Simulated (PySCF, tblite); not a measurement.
# C5H10GeN2: geometry, infrared bands and NMR shifts

What infrared bands and NMR shifts should C5H10GeN2 (`N#[C][GeH2][C@@H]1CCNC1`) show?

Programs: tblite 0.8.0 and PySCF 2.14.0, with density-fitted response routines of our own. Each step states its level of theory. These are calculated values for one molecule in the gas phase, unless marked as measured. Atoms are numbered from 0 throughout.

### 1 Starting geometry

18 atoms, charge 0, multiplicity 1; geometry from: force field or distance geometry start.

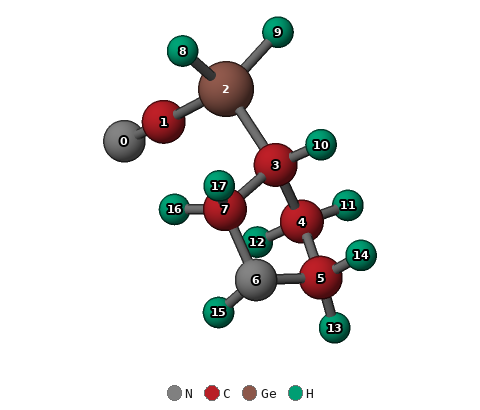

As it starts; nitrogen grey, carbon red, germanium brown, hydrogen teal, atoms numbered; sticks join atoms by distance.

### 2 Optimising the geometry with GFN2-xTB

What the job is given:

```
{"job": {"kind": "relax", "xc": "GFN2-xTB", "basis": "xTB"}, "charge": 0, "multiplicity": 1}
N      2.878300     2.420000     0.333200
C      2.552700     1.319000     0.141600
Ge     2.049900    -0.482400    -0.141400
C      0.146100    -0.686600    -0.212400
C     -0.588900     0.369100    -0.985700
C     -2.012500     0.061700    -0.532500
N     -1.827000     0.042500     0.898300
C     -0.467700    -0.439600     1.169600
H      2.555400    -1.353200     1.060000
H      2.733400    -1.085800    -1.407700
H     -0.130000    -1.685300    -0.626400
H     -0.468200     0.282100    -2.083400
H     -0.328200     1.355400    -0.579000
H     -2.725200     0.812200    -0.872400
H     -2.235300    -0.954100    -0.845600
H     -1.851200     1.019700     1.293900
H      0.156000     0.379000     1.611100
H     -0.446500    -1.367200     1.767100
```

The run is started by

```console
$ OMP_NUM_THREADS=1 python probes_run.py task.json out
```

This one command runs all jobs of the session in turn.

The program printed:

```text
step      E/eV     max force
  0    -639.19254    2.594
  1    -639.19898    7.901
  2    -639.39642    1.831
  3    -639.45584    1.002
  4    -639.49054    0.467
  5    -639.53865    0.876
  6    -639.56203    0.657
  7    -639.59021    0.287
  8    -639.60299    0.303
  9    -639.61469    0.293
 10    -639.62261    0.260
 11    -639.63139    0.214
 12    -639.64103    0.286
 13    -639.65075    0.399
 14    -639.65820    0.332
 15    -639.66252    0.154
 16    -639.66509    0.130
 17    -639.66809    0.192
 18    -639.67215    0.215
 19    -639.67646    0.163
 20    -639.67983    0.126
 21    -639.68225    0.129
 22    -639.68451    0.153
 23    -639.68697    0.133
 24    -639.68931    0.123
 25    -639.69146    0.126
 26    -639.69365    0.154
 27    -639.69577    0.156
 28    -639.69730    0.083
 29    -639.69810    0.057
 30    -639.69855    0.056
 31    -639.69892    0.053
 32    -639.69924    0.038
 33    -639.69948    0.031
 34    -639.69970    0.045
 35    -639.69993    0.057
 36    -639.70015    0.042
 37    -639.70032    0.030
 38    -639.70047    0.026
 39    -639.70066    0.048
 40    -639.70090    0.056
 41    -639.70114    0.038
 42    -639.70132    0.033
 43    -639.70148    0.033
 44    -639.70171    0.055
 45    -639.70202    0.063
 46    -639.70232    0.045
 47    -639.70256    0.034
 48    -639.70275    0.034
 49    -639.70299    0.046
 50    -639.70329    0.050
 51    -639.70360    0.040
 52    -639.70389    0.045
 53    -639.70420    0.049
 54    -639.70452    0.053
 55    -639.70479    0.040
 56    -639.70494    0.024
 57    -639.70502    0.022
 58    -639.70508    0.024
 59    -639.70515    0.022
 60    -639.70521    0.017
 61    -639.70525    0.013
 62    -639.70528    0.011
 63    -639.70532    0.013
 64    -639.70535    0.012
 65    -639.70538    0.014
 66    -639.70541    0.013
 67    -639.70544    0.012
 68    -639.70546    0.012
 69    -639.70549    0.013
 70    -639.70553    0.015
 71    -639.70558    0.023
 72    -639.70567    0.027
 73    -639.70578    0.030
 74    -639.70589    0.027
 75    -639.70600    0.028
 76    -639.70611    0.028
 77    -639.70625    0.033
 78    -639.70643    0.047
 79    -639.70662    0.039
 80    -639.70680    0.037
 81    -639.70696    0.033
 82    -639.70712    0.031
 83    -639.70733    0.072
 84    -639.70754    0.035
 85    -639.70776    0.044
 86    -639.70793    0.030
 87    -639.70810    0.060
 88    -639.70824    0.059
 89    -639.70847    0.052
 90    -639.70877    0.052
 91    -639.70927    0.048
 92    -639.70962    0.111
 93    -639.71069    0.149
 94    -639.71139    0.075
 95    -639.71264    0.117
 96    -639.71343    0.105
 97    -639.71454    0.128
 98    -639.71578    0.244
 99    -639.71742    0.267
100    -639.71657    0.419
101    -639.72003    0.089
102    -639.72105    0.188
103    -639.72266    0.208
104    -639.72602    0.131
105    -639.72776    0.122
106    -639.72992    0.123
107    -639.73198    0.153
108    -639.73395    0.129
109    -639.73612    0.125
110    -639.73753    0.106
111    -639.73879    0.109
112    -639.73963    0.067
113    -639.74067    0.067
114    -639.74141    0.073
115    -639.74181    0.111
116    -639.74214    0.064
117    -639.74248    0.076
118    -639.74280    0.066
119    -639.74316    0.044
120    -639.74334    0.040
121    -639.74353    0.042
122    -639.74386    0.036
123    -639.74428    0.051
124    -639.74471    0.064
125    -639.74505    0.062
126    -639.74537    0.069
127    -639.74585    0.080
128    -639.74669    0.080
129    -639.74775    0.080
130    -639.74849    0.113
131    -639.74926    0.078
132    -639.74982    0.091
133    -639.75020    0.038
134    -639.75069    0.058
135    -639.75113    0.041
136    -639.75145    0.058
137    -639.75167    0.038
138    -639.75193    0.037
139    -639.75218    0.032
140    -639.75238    0.029
141    -639.75255    0.027
142    -639.75268    0.028
143    -639.75279    0.027
144    -639.75289    0.029
145    -639.75299    0.025
146    -639.75308    0.020
147    -639.75318    0.022
148    -639.75328    0.029
149    -639.75339    0.035
150    -639.75354    0.040
151    -639.75372    0.040
152    -639.75397    0.052
153    -639.75433    0.058
154    -639.75501    0.065
155    -639.75590    0.083
156    -639.75693    0.084
157    -639.75791    0.082
158    -639.75871    0.069
159    -639.75943    0.071
160    -639.76008    0.098
161    -639.75950    0.426
162    -639.76064    0.034
163    -639.76075    0.041
164    -639.76086    0.021
165    -639.76091    0.029
166    -639.76096    0.025
167    -639.76099    0.023
168    -639.76102    0.007
```

Along the way: (not every step is listed)

```tsv
step	energy from step 0 (eV)	largest force (eV/Å)
0	0.0000	2.5942
1	-0.0064	7.9006
2	-0.2039	1.8311
3	-0.2633	1.0024
4	-0.2980	0.4674
5	-0.3461	0.8763
6	-0.3695	0.6570
7	-0.3977	0.2866
8	-0.4104	0.3029
23	-0.4944	0.1327
38	-0.5079	0.0259
53	-0.5117	0.0486
68	-0.5129	0.0124
83	-0.5148	0.0718
98	-0.5232	0.2440
113	-0.5481	0.0665
128	-0.5541	0.0795
143	-0.5602	0.0272
158	-0.5662	0.0695
163	-0.5682	0.0407
164	-0.5683	0.0210
165	-0.5684	0.0289
166	-0.5684	0.0248
167	-0.5684	0.0234
168	-0.5685	0.0070
```

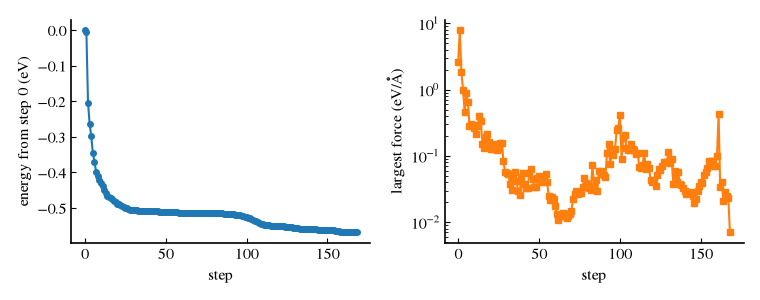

Energy and largest force along the relaxation.

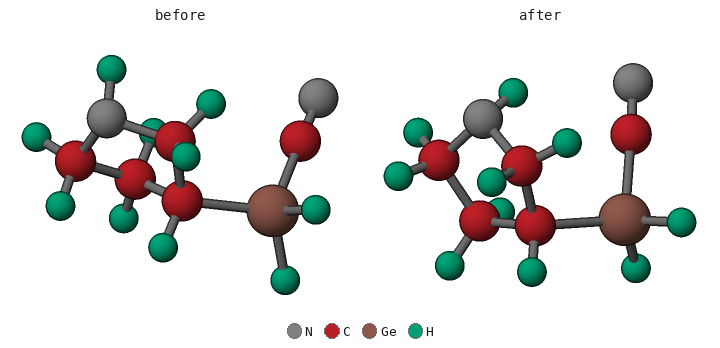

Before and after, at one scale.

Close pairs (by a distance rule), those that changed most:

```tsv
bond	before (Å)	after (Å)	change (Å)
Ge2–C3	1.916	1.989	+0.073
Ge2–H8	1.568	1.505	-0.063
Ge2–H9	1.560	1.505	-0.056
C3–C4	1.501	1.541	+0.040
N6–H15	1.055	1.018	-0.036
C7–H16	1.120	1.093	-0.027
C1–Ge2	1.892	1.918	+0.026
C3–H10	1.116	1.091	-0.024
```

The next job starts from the end point, and lists it.

### 3 Harmonic vibrations with GFN2-xTB

What the job is given:

```
{"job": {"kind": "ir", "xc": "GFN2-xTB", "basis": "xTB"}, "charge": 0, "multiplicity": 1}
N      1.956321     2.620757     0.768579
C      2.018915     1.526613     0.435235
Ge     2.058298    -0.307199    -0.124576
C      0.175886    -0.946742    -0.192546
C     -0.654512    -0.156750    -1.223174
C     -1.800607     0.450059    -0.388145
N     -1.318735     0.529800     0.979587
C     -0.558232    -0.688902     1.150085
H      2.925404    -1.011223     0.884065
H      2.745146    -0.277533    -1.463207
H      0.172757    -2.013923    -0.421508
H     -1.030461    -0.792745    -2.023234
H     -0.065157     0.645140    -1.679625
H     -2.117618     1.428291    -0.746149
H     -2.663265    -0.223558    -0.394378
H     -0.702995     1.334878     1.076493
H      0.117441    -0.610409     2.005514
H     -1.267346    -1.500236     1.345328
```

The program printed:

```text
mode    cm-1     km/mol
  1      38.5      1.36
  2      52.4      0.89
  3      73.9      4.90
  4     179.4      1.44
  5     224.3      6.82
  6     252.6      8.82
  7     303.5      2.33
  8     332.5      9.28
  9     439.2     57.44
 10     468.5     17.87
 11     530.4      6.39
 12     626.1     29.09
 13     635.4      7.87
 14     667.9    118.03
 15     683.0    135.68
 16     800.7    202.71
 17     858.0      0.07
 18     885.6     74.15
 19     937.1     21.98
 20     969.8      8.51
 21     986.1      6.67
 22     989.6     25.80
 23    1025.7     18.82
 24    1093.7      5.98
 25    1110.2      4.00
 26    1138.5     13.87
 27    1176.7      6.55
 28    1202.7      6.05
 29    1230.9      5.35
 30    1259.6      3.03
 31    1271.6      0.82
 32    1293.3      0.28
 33    1307.0     14.97
 34    1394.6     14.13
 35    1478.6      0.07
 36    1484.6      1.56
 37    1493.0      0.12
 38    1938.8    267.72
 39    2004.9    471.69
 40    2333.1     38.16
 41    2922.2     12.49
 42    2929.8     35.02
 43    2944.0     26.13
 44    2947.5     89.12
 45    2955.5     45.86
 46    3003.0     44.38
 47    3011.9     38.72
 48    3327.7      8.30
```

The strongest bands and the atoms that carry them (share of the mass-weighted mode):

```tsv
cm⁻¹	km/mol	atoms
439	57.4	H8 32 %, H9 31 %, Ge2 11 %, C1 10 %
668	118.0	H8 22 %, H9 14 %, C3 13 %, C4 12 %
683	135.7	H9 26 %, C3 16 %, H8 15 %, C7 14 %
801	202.7	H9 49 %, H8 49 %
886	74.2	H15 46 %, N6 25 %
1939	267.7	H8 51 %, H9 49 %
2005	471.7	H9 50 %, H8 48 %
2948	89.1	H14 79 %
```

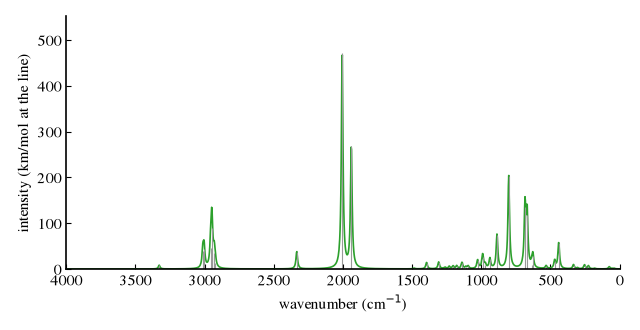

The infrared spectrum from these modes, unscaled. Lines are broadened to a width of 14 cm⁻¹ (Lorentzian).

### 4 Nuclear shieldings: PBE0/pcSseg-1

The job, as its differences from that of step 3:

```diff
@@ -1,2 +1,2 @@
-{"job": {"kind": "ir", "xc": "GFN2-xTB", "basis": "xTB"}, "charge": 0, "multiplicity": 1}
+{"job": {"kind": "nmr", "xc": "PBE0", "basis": "pcSseg-1"}, "charge": 0, "multiplicity": 1}
 N      1.956321     2.620757     0.768579
```

With the program's defaults for keys left out, this is: GIAO PBE0/pcSseg-1 NMR shielding, non-relativistic, gas phase.

The program printed:

```text
coarse grid: 68280 points
cycle   1  E = -2382.0477113971  dE =  2.789e-01  |g| = 9.746e-01  |ddm| = 3.969e+00
cycle   2  E = -2381.8981411731  dE =  1.496e-01  |g| = 1.254e+00  |ddm| = 1.361e+00
cycle   3  E = -2382.1144733305  dE = -2.163e-01  |g| = 3.986e-01  |ddm| = 9.757e-01
cycle   4  E = -2382.1470160111  dE = -3.254e-02  |g| = 9.339e-02  |ddm| = 2.471e-01
cycle   5  E = -2382.1484729728  dE = -1.457e-03  |g| = 1.741e-02  |ddm| = 6.814e-02
cycle   6  E = -2382.1485355298  dE = -6.256e-05  |g| = 5.765e-03  |ddm| = 2.050e-02
cycle   7  E = -2382.1485423721  dE = -6.842e-06  |g| = 7.567e-04  |ddm| = 5.690e-03
final grid: 144784 points
cycle   8  E = -2382.1485369189  dE = -1.416e-07  |g| = 8.478e-04  |ddm| = 3.469e-03
cycle   9  E = -2382.1485366752  dE =  2.436e-07  |g| = 1.338e-03  |ddm| = 1.698e-03
cycle  10  E = -2382.1485370748  dE = -3.995e-07  |g| = 2.925e-04  |ddm| = 1.006e-03
cycle  11  E = -2382.1485370931  dE = -1.836e-08  |g| = 4.661e-05  |ddm| = 2.029e-04
cycle  12  E = -2382.1485370936  dE = -4.688e-10  |g| = 8.955e-06  |ddm| = 4.353e-05
converged SCF energy = -2382.1485370936

GIAO shielding tensors (ppm)
atom      isotropic    diamagn.    paramagn.     s11        s22        s33       span
  0 N      -96.886     338.045    -434.931   -302.154   -300.106    311.603    613.757
  1 C       63.006     264.540    -201.534    -55.614    -45.436    290.070    345.684
  2 Ge    1519.322    2754.998   -1235.676   1438.997   1479.101   1639.869    200.872
  3 C      158.189     252.046     -93.856    133.470    165.079    176.020     42.550
  4 C      154.346     249.723     -95.376    124.342    167.209    171.489     47.147
  5 C      133.648     247.466    -113.818     92.612    139.858    168.475     75.864
  6 N      201.950     322.737    -120.787    172.467    209.166    224.218     51.752
  7 C      131.583     247.538    -115.955     91.469    139.882    163.398     71.929
  8 H       27.417      27.888      -0.471     20.931     21.604     39.715     18.784
  9 H       27.529      27.993      -0.464     21.150     21.851     39.588     18.438
 10 H       29.946      32.693      -2.747     25.864     26.487     37.488     11.624
 11 H       29.618      31.118      -1.500     24.380     27.159     37.315     12.936
 12 H       30.150      32.525      -2.375     24.093     30.698     35.658     11.565
 13 H       28.271      30.182      -1.911     23.665     26.051     35.095     11.430
 14 H       29.013      29.952      -0.940     22.652     27.209     37.176     14.524
 15 H       30.227      35.673      -5.446     23.448     27.733     39.500     16.052
 16 H       28.378      31.472      -3.094     23.600     28.004     33.530      9.930
 17 H       28.641      30.627      -1.986     22.176     26.885     36.864     14.688
```

Run time: 84 s. Hardware: 1 thread of Arm Neoverse N1, shared host; peak memory 0.95 GiB.

The references, computed at this level on geometries of the same kind, shield at (ppm): 1H TMS 31.72, 13C TMS 186.9, 15N NH3 267.7, 73Ge GeMe4 1331. Their shielding less the atom's gives the shift. The references are single molecules in the gas phase, so shifts against H2O, NH3, PH3, H3PO4 or CFCl3 are not on the usual liquid scales and can be off by tens of ppm.

```tsv
atoms	environment	σ (ppm)	δ (ppm)
C1	nitrile carbon	63.0	123.9
C7	sp3 CH2 bonded to N	131.6	55.3
C5	sp3 CH2 bonded to N	133.6	53.3
C4	sp3 CH2 in a ring	154.3	32.6
C3	sp3 CH bonded to Ge	158.2	28.7
H8	hydrogen on a germanium bonded to 2 C	27.42	4.30
H9	hydrogen on a germanium bonded to 2 C	27.53	4.19
H13	hydrogen on an sp3 CH2 bonded to N	28.27	3.45
H16	hydrogen on an sp3 CH2 bonded to N	28.38	3.34
H17	hydrogen on an sp3 CH2 bonded to N	28.64	3.08
H14	hydrogen on an sp3 CH2 bonded to N	29.01	2.70
H11	hydrogen on an sp3 CH2 in a ring	29.62	2.10
H10	hydrogen on an sp3 CH bonded to Ge	29.95	1.77
H12	hydrogen on an sp3 CH2 in a ring	30.15	1.57
H15	hydrogen on an amine nitrogen	30.23	1.49
N0	nitrile nitrogen	-96.9	364.6
N6	amine nitrogen	202.0	65.8
Ge2	germanium bonded to 2 C, 2 H	1519	-188
```

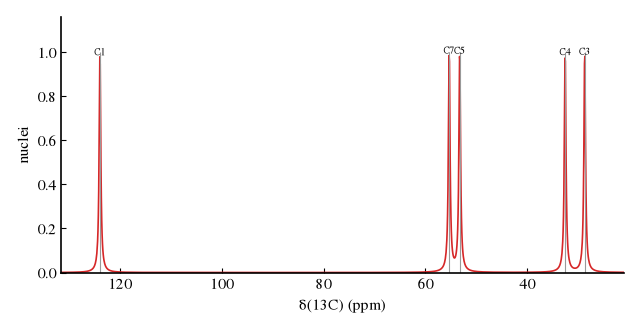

13C lines at the computed shifts, without couplings. Lines are broadened to a width of 0.38 ppm (Lorentzian).

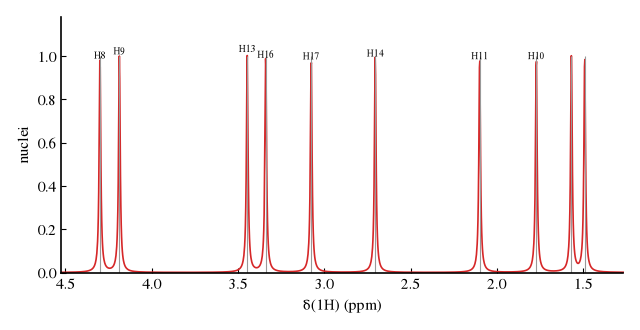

1H lines at the computed shifts, without couplings. Lines are broadened to a width of 0.01 ppm (Lorentzian).

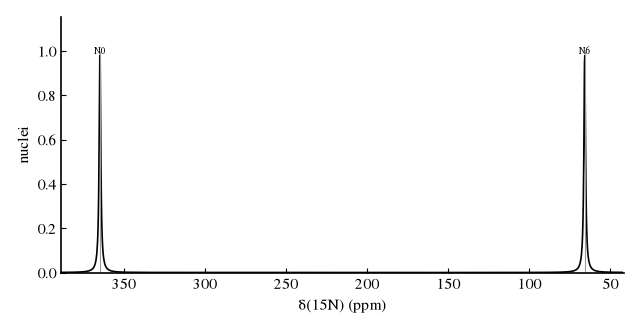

15N lines at the computed shifts, without couplings. Lines are broadened to a width of 1 ppm (Lorentzian).

Charges from the same density, by scheme (e):

```tsv
atoms	Mulliken	IAO	Hirshfeld	ESP fit
N0	-0.24	-0.21	-0.21	-0.44
C1	-0.19	-0.13	-0.03	0.28
Ge2	0.52	0.62	0.38	0.12
C3	-0.58	-0.35	-0.10	0.01
C4	-0.16	-0.28	-0.08	-0.08
C5	-0.06	-0.16	-0.03	0.03
N6	-0.45	-0.41	-0.17	-0.70
C7	0.01	-0.15	-0.03	-0.10
```

Hirshfeld charges:

N0 -0.21; C1 -0.03; Ge2 0.38; C3 -0.10; C4 -0.08; C5 -0.03; N6 -0.17; C7 -0.03; H8 -0.06; H9 -0.05; H10 0.04; H11 0.04; H12 0.03; H13 0.05; H14 0.04; H15 0.10; H16 0.04; H17 0.04

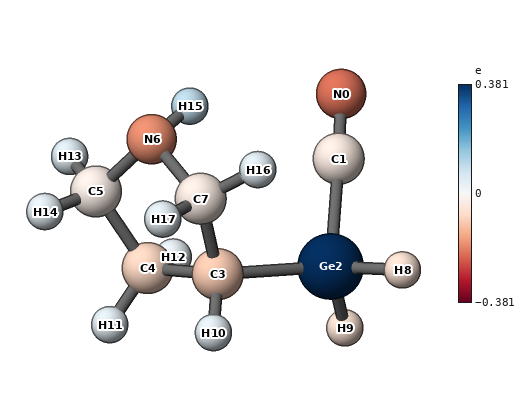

Hirshfeld charges, as colours on the atoms.

Mayer bond orders: N0–C1 2.94, C1–Ge2 0.76, Ge2–C3 0.91, C3–C4 0.97, C4–C5 1.02, C5–N6 1.01, N6–C7 1.02, C7–C3 0.96.

Ring of atoms C3, C4, C5, N6, C7: NICS(0) -6.4, NICS(1) -4.1, NICS(1)zz -8.1 ppm (means of both faces).

The fields below are evaluated on a grid from the run's orbitals.

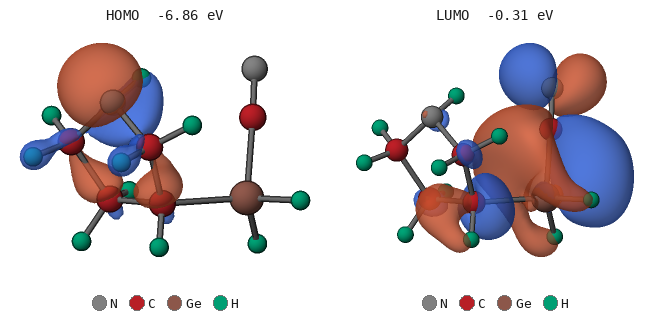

PBE0/pcSseg-1 orbitals near the gap, drawn at the value that encloses 70 % of each; the two colours are the two signs.

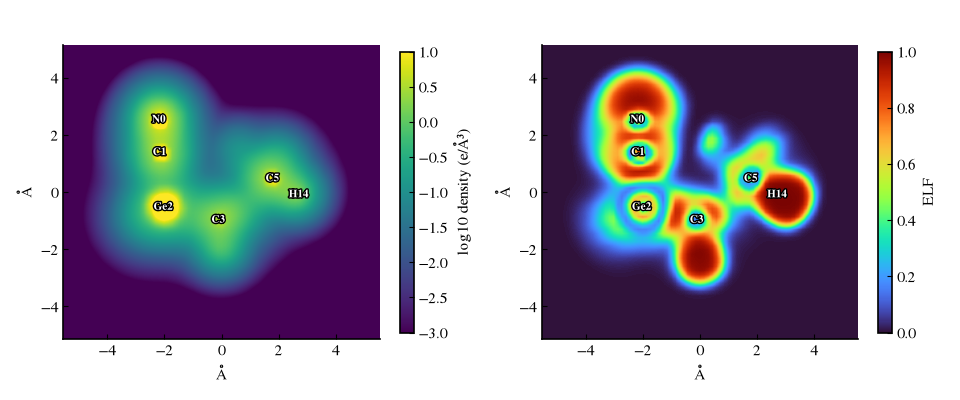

Density (left) and ELF (right) in a plane through or near 6 of the atoms.

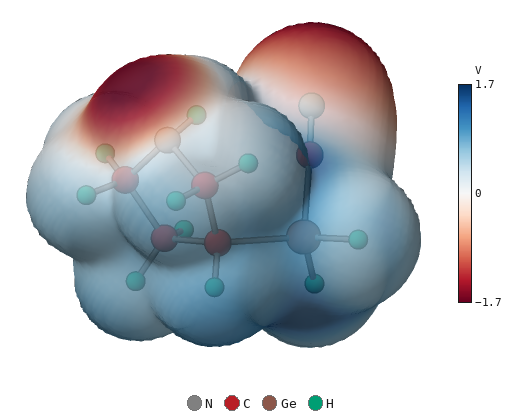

Electrostatic potential on the surface of density 0.002 e/bohr³; red is low, blue high. It runs from -1.70 V near N0 to 1.45 V near H8.

### 5 Results

| quantity | value |
| --- | --- |
| strongest single infrared mode (GFN2-xTB) | 2005 cm⁻¹, 472 km/mol |
| zero-point energy (GFN2-xTB) | 87.5 kcal/mol |
| 13C shifts against TMS (PBE0/pcSseg-1) | 123.9, 55.3, 53.3, 32.6, 28.7 ppm |
| 1H shifts against TMS (PBE0/pcSseg-1) | 4.30, 4.19, 3.45, 3.34, 3.08, 2.70, 2.10, 1.77, 1.57, 1.49 ppm |
| 15N shifts against NH3 (PBE0/pcSseg-1) | 364.6, 65.8 ppm |
| 73Ge shifts against GeMe4 (PBE0/pcSseg-1) | -188 ppm |
| surface potential, least and greatest | -1.70 V and 1.45 V |

What this shows: The optimisation took 168 steps and gained 0.568 eV; among the close pairs (by a distance rule), Ge2–C3 changed most, from 1.916 to 1.989 Å. No mode is imaginary among the 48: a minimum at this level. The strongest single mode, at 2005 cm⁻¹, moves mainly H9 and H8. GFN2-xTB is a fitted tight-binding method: band positions and strengths are rough. Its intensities can rank the bands wrongly. C1 (nitrile carbon) lies farthest downfield among carbon, at 123.9 ppm; typical of a nitrile. At PBE0/pcSseg-1: The widest tensor belongs to N0: span 614 ppm, with a paramagnetic part of -435 ppm. By nearest atom (PBE0/pcSseg-1), the HOMO sits on N6 64 %; H15 8 % and the LUMO on C1 25 %; N0 24 %. Spin-orbit coupling is left out, which matters for shieldings and couplings at and beside the heavy atoms.
